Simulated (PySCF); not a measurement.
**Run report: CH₈B₄S, geometry relaxation**

System: CH₈B₄S, SMILES BBCBSB.
Method: PBE0-D3(BJ)/def2-SVP geometry optimisation, gas phase (PySCF 2.14.0).

It belongs to a series of runs on one base structure; here: H on B replaced by BH2.

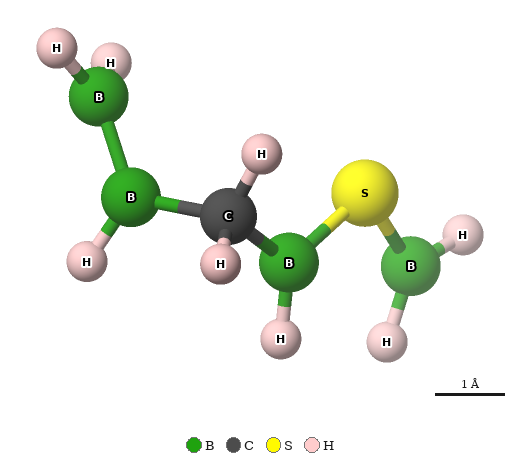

Figure 1. The structure as given in the input (ball-and-stick view, seen at a tilt). Bond lengths as drawn: B–B 1.59 Å, B–C 1.58 to 1.61 Å, B–H 1.15 to 1.19 Å, B–S 1.76 to 1.77 Å and C–H 1.09 to 1.10 Å.

### Input
```
{"job": {"xc": "PBE0", "basis": "def2-SVP", "d3": "d3bj", "grid": 1, "shake": 0.01, "kind": "geom"}, "charge": 0, "multiplicity": 1}
B     -2.326120     1.350740    -0.281870
B     -1.695050    -0.077980    -0.599680
C     -0.909160    -0.904420     0.499390
B      0.655350    -0.810550     0.115690
S      1.675590     0.384500     0.940470
B      3.250470     0.249340     0.165460
H     -1.736410     2.372300    -0.426010
H     -3.436810     1.526740     0.073570
H     -1.748460    -0.584160    -1.636070
H     -1.082490    -0.529760     1.522170
H     -1.235150    -1.940280     0.451860
H      1.095320    -1.481570    -0.712410
H      3.394280    -0.519120    -0.700290
H      4.091490     0.949120     0.550080
```

The first line tells a small driver script what to run in PySCF; the rest is the geometry in Å.

Hardware: 1 CPU thread, shared host.

Launched with:
```bash
OMP_NUM_THREADS=1 python <driver script> task.json out
```

### Output
```
step   0  E = -539.91675883  max force = 0.044040
step   1  E = -539.92676329  max force = 0.006871
step   2  E = -539.92762196  max force = 0.002514
step   3  E = -539.92773806  max force = 0.002948
step   4  E = -539.92789334  max force = 0.000930
step   5  E = -539.92794111  max force = 0.000761
step   6  E = -539.92798697  max force = 0.000969
step   7  E = -539.92802165  max force = 0.000733
step   8  E = -539.92805718  max force = 0.000820
step   9  E = -539.92807275  max force = 0.000521
step  10  E = -539.92807258  max force = 0.000228
optimisation converged
```

### Trajectory as extended XYZ (Å, eV, eV/Å), 11 frames, from step=0 to step=10
```
14
Properties=species:S:1:pos:R:3:forces:R:3 step=0 energy=-14691.88334
B    -2.3261    1.3507   -0.2819   -0.2113   0.7694  -0.1761
B    -1.6950   -0.0780   -0.5997    0.7850  -0.7424   1.3305
C    -0.9092   -0.9044    0.4994    1.0348   0.8429   0.2915
B     0.6553   -0.8105    0.1157   -2.2646   0.0106   0.6750
S     1.6756    0.3845    0.9405   -0.3096   0.7641   0.9238
B     3.2505    0.2493    0.1655   -0.2786  -0.2188  -0.1151
H    -1.7364    2.3723   -0.4260    0.4743   0.4612  -0.0417
H    -3.4368    1.5267    0.0736   -0.8050  -0.0514   0.3273
H    -1.7485   -0.5842   -1.6361   -0.1623  -0.5586  -1.5201
H    -1.0825   -0.5298    1.5222    0.0468   0.0648  -0.0454
H    -1.2351   -1.9403    0.4519   -0.0377  -0.6139  -0.2702
H     1.0953   -1.4816   -0.7124    0.6278  -0.8056  -1.0307
H     3.3943   -0.5191   -0.7003    0.2201  -0.6352  -0.7295
H     4.0915    0.9491    0.5501    0.8802   0.7130   0.3808
14
Properties=species:S:1:pos:R:3:forces:R:3 step=1 energy=-14692.15558
B    -2.4565    1.2293   -0.1090    0.0339  -0.2083   0.0465
B    -1.7406   -0.2450   -0.3960   -0.0610   0.1590  -0.1619
C    -0.7869   -0.9678    0.6252   -0.2067  -0.0634  -0.0229
B     0.6141   -0.7027   -0.0059    0.3533  -0.2769   0.3257
S     1.6664    0.5852    0.7583   -0.0858  -0.0505  -0.1057
B     3.2493    0.4343   -0.0739   -0.0362   0.0301  -0.0119
H    -1.8321    2.2522   -0.2826    0.0272   0.0538  -0.0634
H    -3.5903    1.3667    0.2913   -0.0417  -0.0184   0.0054
H    -1.8517   -0.7493   -1.5073   -0.0163   0.0653   0.1580
H    -0.8726   -0.6110    1.6620    0.0223   0.0609  -0.0474
H    -0.9973   -2.0551    0.5643    0.1215   0.1271  -0.1031
H     1.0592   -1.3482   -0.9287   -0.0994   0.1590   0.0124
H     3.4017   -0.3630   -0.9625    0.0075  -0.0060  -0.0110
H     4.1305    1.1606    0.3148   -0.0186  -0.0318  -0.0208
14
Properties=species:S:1:pos:R:3:forces:R:3 step=2 energy=-14692.17894
B    -2.4743    1.2291   -0.1152    0.0152  -0.0393   0.0101
B    -1.7053   -0.2114   -0.3967    0.0218  -0.0043   0.0040
C    -0.7944   -0.9700    0.6418    0.0272   0.1293   0.0666
B     0.6429   -0.7178    0.0919    0.0599  -0.0759  -0.1074
S     1.7186    0.5615    0.8215   -0.1029  -0.0250   0.0828
B     3.2468    0.4229   -0.1080    0.0025  -0.0299  -0.0040
H    -1.8822    2.2771   -0.2718   -0.0094   0.0055  -0.0233
H    -3.6306    1.3211    0.2349   -0.0006  -0.0190   0.0071
H    -1.7735   -0.6906   -1.5158   -0.0166   0.0349   0.0131
H    -0.9246   -0.6431    1.6828   -0.0182   0.0226  -0.0003
H    -0.9966   -2.0501    0.5257    0.0271   0.0049  -0.0323
H     1.0714   -1.3206   -0.8610   -0.0032  -0.0199   0.0019
H     3.3425   -0.3600   -1.0177    0.0046   0.0014   0.0048
H     4.1529    1.1380    0.2374   -0.0074   0.0146  -0.0231
14
Properties=species:S:1:pos:R:3:forces:R:3 step=3 energy=-14692.18210
B    -2.4635    1.2374   -0.1127   -0.0072   0.0565  -0.0214
B    -1.6919   -0.1972   -0.3936    0.0341  -0.0898   0.0716
C    -0.7809   -0.9628    0.6394   -0.0203   0.0108  -0.0421
B     0.6582   -0.7611    0.0798   -0.0981   0.1516   0.0117
S     1.7007    0.5236    0.8373    0.0925  -0.0428  -0.0030
B     3.2288    0.4240   -0.0977    0.0211   0.0480  -0.0066
H    -1.8936    2.2930   -0.3032   -0.0159  -0.0167   0.0010
H    -3.6156    1.3164    0.2558    0.0078  -0.0180   0.0122
H    -1.7845   -0.6809   -1.5063   -0.0003   0.0138  -0.0495
H    -0.8985   -0.6259    1.6788    0.0109  -0.0087  -0.0076
H    -1.0004   -2.0385    0.5251   -0.0646  -0.0538   0.0056
H     1.0806   -1.3598   -0.8771    0.0115  -0.0437   0.0230
H     3.3405   -0.3530   -1.0105    0.0065  -0.0111   0.0157
H     4.1133    1.1707    0.2349    0.0220   0.0040  -0.0107
14
Properties=species:S:1:pos:R:3:forces:R:3 step=4 energy=-14692.18633
B    -2.4932    1.2292   -0.1115   -0.0115   0.0403  -0.0147
B    -1.6971   -0.1914   -0.3977    0.0081  -0.0435   0.0347
C    -0.7812   -0.9471    0.6361    0.0164   0.0478  -0.0153
B     0.6597   -0.7344    0.0827   -0.0192   0.0025   0.0067
S     1.7311    0.5290    0.8391    0.0241  -0.0083   0.0115
B     3.2574    0.4079   -0.0981   -0.0115   0.0170  -0.0099
H    -1.9488    2.2984   -0.2968   -0.0040  -0.0112  -0.0015
H    -3.6455    1.2806    0.2607   -0.0017  -0.0162   0.0099
H    -1.7806   -0.6691   -1.5145    0.0057   0.0094  -0.0268
H    -0.9061   -0.6138    1.6756    0.0039  -0.0021  -0.0014
H    -0.9950   -2.0248    0.5187   -0.0220  -0.0166   0.0061
H     1.0826   -1.3451   -0.8669    0.0002  -0.0124  -0.0037
H     3.3588   -0.3822   -1.0007    0.0073  -0.0048   0.0035
H     4.1514    1.1487    0.2233    0.0041  -0.0021   0.0011
14
Properties=species:S:1:pos:R:3:forces:R:3 step=5 energy=-14692.18763
B    -2.5175    1.2255   -0.1134   -0.0095   0.0191   0.0083
B    -1.6960   -0.1814   -0.3981   -0.0055  -0.0202   0.0046
C    -0.7772   -0.9310    0.6362    0.0245   0.0391  -0.0065
B     0.6661   -0.7279    0.0857   -0.0013  -0.0302   0.0029
S     1.7545    0.5185    0.8471    0.0064   0.0039  -0.0030
B     3.2742    0.3967   -0.1013   -0.0006  -0.0113   0.0154
H    -2.0003    2.3074   -0.2991    0.0024  -0.0061  -0.0053
H    -3.6695    1.2479    0.2633   -0.0036  -0.0112   0.0005
H    -1.7722   -0.6552   -1.5179    0.0106   0.0049  -0.0130
H    -0.9035   -0.5979    1.6755    0.0013   0.0003   0.0025
H    -0.9947   -2.0088    0.5185   -0.0129  -0.0014   0.0108
H     1.0837   -1.3450   -0.8625   -0.0017   0.0040  -0.0086
H     3.3723   -0.3945   -1.0032   -0.0064   0.0031  -0.0061
H     4.1734    1.1318    0.2190   -0.0035   0.0060  -0.0025
14
Properties=species:S:1:pos:R:3:forces:R:3 step=6 energy=-14692.18888
B    -2.5532    1.2183   -0.1149   -0.0130  -0.0121   0.0122
B    -1.6912   -0.1648   -0.3993   -0.0196   0.0086  -0.0259
C    -0.7696   -0.9040    0.6384    0.0334   0.0194   0.0082
B     0.6774   -0.7219    0.0917    0.0088  -0.0498  -0.0036
S     1.7895    0.4988    0.8615   -0.0069   0.0113   0.0034
B     3.2990    0.3748   -0.1024   -0.0141   0.0017  -0.0144
H    -2.0763    2.3179   -0.2999    0.0071   0.0026  -0.0006
H    -3.7059    1.1947    0.2613   -0.0004   0.0007  -0.0051
H    -1.7516   -0.6311   -1.5243    0.0161  -0.0006   0.0083
H    -0.8980   -0.5690    1.6767   -0.0011   0.0026   0.0031
H    -0.9962   -1.9811    0.5232   -0.0057   0.0079   0.0134
H     1.0849   -1.3455   -0.8571   -0.0025   0.0177  -0.0097
H     3.3803   -0.4079   -1.0134    0.0011  -0.0030   0.0005
H     4.2042    1.1070    0.2084   -0.0032  -0.0070   0.0102
14
Properties=species:S:1:pos:R:3:forces:R:3 step=7 energy=-14692.18982
B    -2.5848    1.2096   -0.1155   -0.0092  -0.0338   0.0100
B    -1.6871   -0.1512   -0.3990   -0.0207   0.0196  -0.0377
C    -0.7613   -0.8788    0.6427    0.0267  -0.0008   0.0188
B     0.6861   -0.7162    0.0933    0.0051  -0.0330  -0.0053
S     1.8153    0.4861    0.8676   -0.0123   0.0145  -0.0076
B     3.3162    0.3581   -0.1081    0.0094  -0.0238   0.0108
H    -2.1379    2.3222   -0.2957    0.0047   0.0077   0.0034
H    -3.7385    1.1491    0.2543    0.0022   0.0111  -0.0062
H    -1.7296   -0.6124   -1.5275    0.0153  -0.0029   0.0182
H    -0.8888   -0.5395    1.6797   -0.0006   0.0048  -0.0001
H    -0.9973   -1.9553    0.5340   -0.0052   0.0075   0.0088
H     1.0826   -1.3416   -0.8591   -0.0036   0.0191  -0.0053
H     3.3875   -0.4198   -1.0241   -0.0064   0.0065  -0.0062
H     4.2311    1.0758    0.2075   -0.0053   0.0036  -0.0017
14
Properties=species:S:1:pos:R:3:forces:R:3 step=8 energy=-14692.19079
B    -2.6265    1.1949   -0.1157    0.0011  -0.0422   0.0111
B    -1.6824   -0.1344   -0.3986   -0.0122   0.0185  -0.0359
C    -0.7505   -0.8448    0.6499    0.0093  -0.0115   0.0241
B     0.6954   -0.7047    0.0940    0.0023  -0.0053  -0.0046
S     1.8461    0.4767    0.8693   -0.0093   0.0039  -0.0093
B     3.3398    0.3301   -0.1139    0.0122  -0.0060   0.0041
H    -2.2135    2.3228   -0.2807   -0.0018   0.0082   0.0039
H    -3.7815    1.0905    0.2400    0.0014   0.0187  -0.0053
H    -1.6965   -0.5893   -1.5303    0.0093  -0.0047   0.0174
H    -0.8765   -0.4985    1.6847    0.0005   0.0061  -0.0029
H    -0.9979   -1.9205    0.5515   -0.0049   0.0039   0.0000
H     1.0766   -1.3293   -0.8652   -0.0037   0.0095   0.0004
H     3.3941   -0.4388   -1.0387   -0.0060   0.0010  -0.0004
H     4.2668    1.0313    0.2037    0.0017  -0.0002  -0.0026
14
Properties=species:S:1:pos:R:3:forces:R:3 step=9 energy=-14692.19121
B    -2.6624    1.1778   -0.1117    0.0006  -0.0268  -0.0043
B    -1.6804   -0.1219   -0.4004   -0.0034   0.0123  -0.0157
C    -0.7413   -0.8128    0.6556    0.0014  -0.0145   0.0136
B     0.7016   -0.6884    0.0906    0.0009   0.0160   0.0012
S     1.8692    0.4804    0.8600   -0.0041   0.0026  -0.0038
B     3.3613    0.3043   -0.1204    0.0049  -0.0074   0.0029
H    -2.2757    2.3178   -0.2581   -0.0046   0.0049   0.0051
H    -3.8178    1.0405    0.2308    0.0008   0.0164   0.0025
H    -1.6693   -0.5722   -1.5335    0.0040  -0.0048   0.0114
H    -0.8658   -0.4573    1.6874    0.0013   0.0041  -0.0031
H    -0.9961   -1.8883    0.5688   -0.0040  -0.0009  -0.0051
H     1.0693   -1.3133   -0.8733   -0.0029  -0.0035   0.0038
H     3.3984   -0.4662   -1.0447    0.0041   0.0021  -0.0026
H     4.3025    0.9855    0.1988    0.0010  -0.0006  -0.0060
14
Properties=species:S:1:pos:R:3:forces:R:3 step=10 energy=-14692.19121
B    -2.6781    1.1702   -0.1080    0.0020  -0.0098   0.0000
B    -1.6816   -0.1175   -0.4013   -0.0012   0.0045  -0.0028
C    -0.7380   -0.7986    0.6578   -0.0019  -0.0041   0.0036
B     0.7028   -0.6783    0.0873    0.0016   0.0117   0.0031
S     1.8777    0.4887    0.8485    0.0007  -0.0051  -0.0069
B     3.3715    0.2902   -0.1252    0.0018   0.0080   0.0013
H    -2.3002    2.3146   -0.2439   -0.0033   0.0014   0.0001
H    -3.8326    1.0235    0.2328    0.0001   0.0080   0.0027
H    -1.6611   -0.5677   -1.5337    0.0014  -0.0035   0.0027
H    -0.8615   -0.4380    1.6877    0.0012   0.0014  -0.0001
H    -0.9945   -1.8743    0.5765   -0.0022  -0.0003  -0.0045
H     1.0648   -1.3066   -0.8766   -0.0014  -0.0075   0.0033
H     3.4064   -0.4843   -1.0462   -0.0031  -0.0032   0.0009
H     4.3178    0.9641    0.1943    0.0043  -0.0015  -0.0034
```

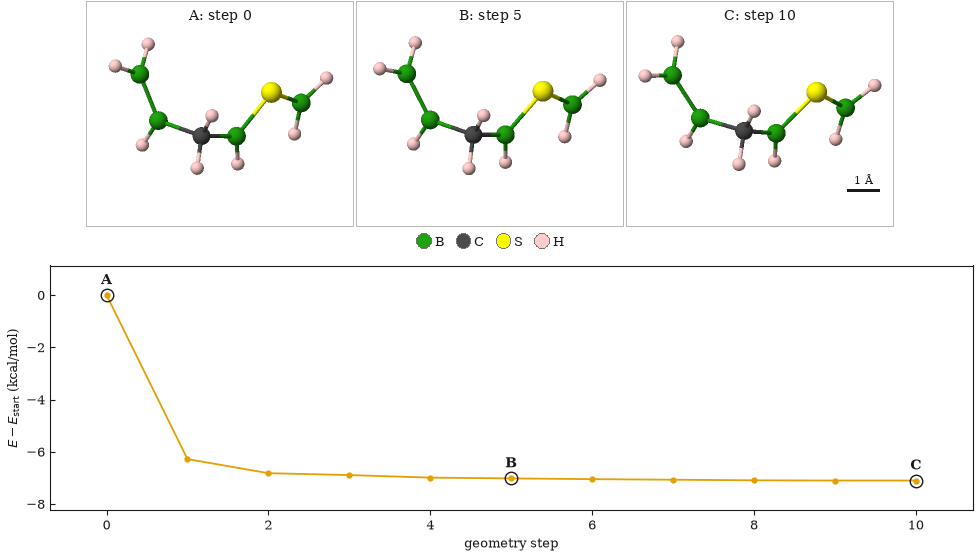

Figure 2. Frames of the relaxation (ball-and-stick view, seen at a tilt) above the curves, on which the letters mark them (steps are counted from 0).

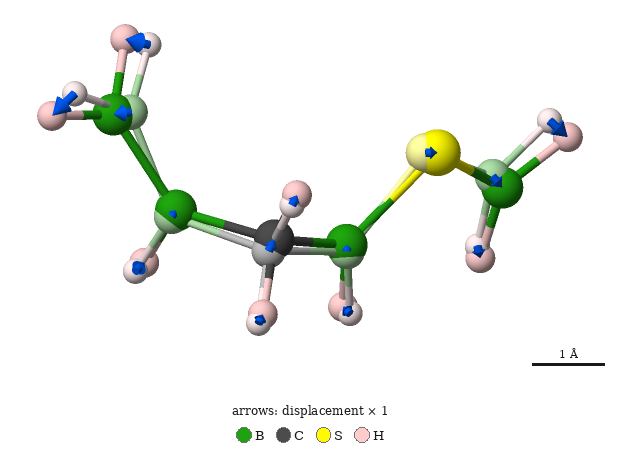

Figure 3. Start (faint) and end (solid) with the displacements as blue arrows, at true length (ball-and-stick view, seen at a tilt). The two geometries are laid on each other by the best rigid fit. H8 moves most after the best rigid fit: 0.46 Å. By element the largest moves are H 0.46 Å, B 0.26 Å, C 0.18 Å, S 0.17 Å. Among the contacts that change: B2–H9 1.155 → 1.219 Å, B1–B2 1.594 → 1.654 Å, C3–B4 1.614 → 1.554 Å, B4–H12 1.153 → 1.206 Å. Among the angles that change: B1–B2–H9 123.6° → 117.5°, B2–C3–H11 108.5° → 103.4°, B4–C3–H11 109.6° → 105.2°. The energy falls by 7.10 kcal/mol in 10 geometry steps. Largest force component: 2.3 eV/Å at the start, 0.012 eV/Å at the end. (Atoms are counted from 1 in the order of the input.)

### Summary

```json
{"quantity": "outcome", "value": "converged"}
{"quantity": "total energy", "value": "−539.928073 hartree"}
{"quantity": "dipole moment", "value": "1.09 D"}
{"quantity": "point group", "value": "C1"}
{"quantity": "wall time", "value": "91 s"}
{"quantity": "peak memory", "value": "0.51 GiB"}
```

Hardware: one thread of Arm Neoverse V1. The machine was shared with other jobs.
